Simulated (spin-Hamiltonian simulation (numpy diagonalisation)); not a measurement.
# EPR of Mn²⁺ as the crystal turns

Each point is a computed resonance of Mn²⁺ at 9.5 GHz for one direction of the field in the zx plane; larger points absorb more strongly. Spin S = 5/2; g = 2.0081, 2.0055 and 2.0055 along x, y and z; D = 1350 MHz; E = 135 MHz. Nuclei are left out.

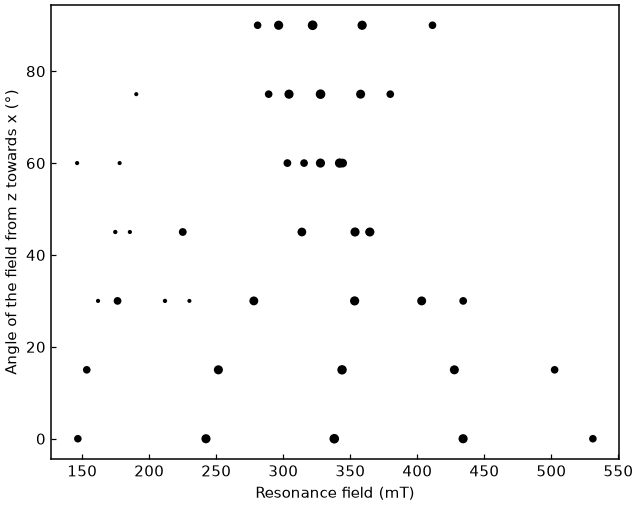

A spin of 5/2 has five allowed transitions in a strong field; where the zero-field splitting mixes the levels, further weak ones appear. With the field along z the lines run from 146.7 to 531.0 mT.
